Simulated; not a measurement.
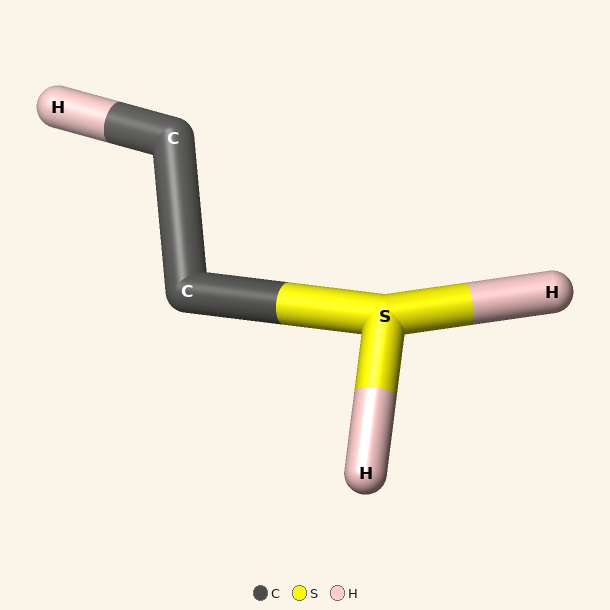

The structure as it stands in the input.

Input file:

```yaml
crystal:
  periodic: [false, false, false]
  atoms:
    - {symbol: C, position_ang: [-0.388635, 0.128853, -0.955297]}
    - {symbol: C, position_ang: [-0.542154, -0.009045, 0.376465]}
    - {symbol: S, position_ang: [1.040153, -0.195647, 1.204858]}
    - {symbol: H, position_ang: [-1.274649, 0.251523, -1.582212]}
    - {symbol: H, position_ang: [2.182806, -0.925265, 1.097146]}
    - {symbol: H, position_ang: [0.601793, -0.308821, 2.468865]}
basis:
  gaussian: {orbitals: def2-SVPD}
total_charge: -1
hamiltonian: {xc: pbe, dispersion: d4}
relax: {f_tol: 0.03, max_steps: 250}
```

Command:

```sh
dft run in.yaml --threads 2 --pin off --events-out ev --progress --plain --max-ram 4352MiB
```

What the program printed (its end):

```
mean field -12944.92811095 eV, -475.7173336898 hartree, gradient 9.7e-6 eV, S^2 0.000000; 1 other end points of the search recorded, 0 dependent functions left out
the calculation of the forces begins
reference -12944.92815330 eV, -475.7173352465 hartree; 16, 16 occupied and 75, 75 virtual orbitals, 800 factors
Total energy: -12945.00785189 eV, -475.7202641154 hartree
Atom 0 at    -1.243879     0.259687    -0.798244 Å, force    -0.026430     0.006895    -0.016923 eV/Å
Atom 1 at    -0.237947    -0.021727    -0.156894 Å, force     0.025607    -0.005789     0.016690 eV/Å
Atom 2 at     2.571145    -0.806318     1.632425 Å, force     0.003914    -0.000834    -0.000043 eV/Å
Atom 3 at    -2.128511     0.507085    -1.364892 Å, force     0.006910    -0.001989     0.005256 eV/Å
Atom 4 at     1.978546    -0.718687     2.859244 Å, force    -0.002428     0.000558     0.001063 eV/Å
Atom 5 at     0.679961    -0.278443     0.438186 Å, force    -0.007574     0.001160    -0.006042 eV/Å
Dipole moment:    -1.094647     0.300969    -0.596894 e Å
```

The calculation behind this (6 atoms in its input) needed 26 s on 2 threads of Arm Neoverse V2. The host was shared, and the program was a development build.
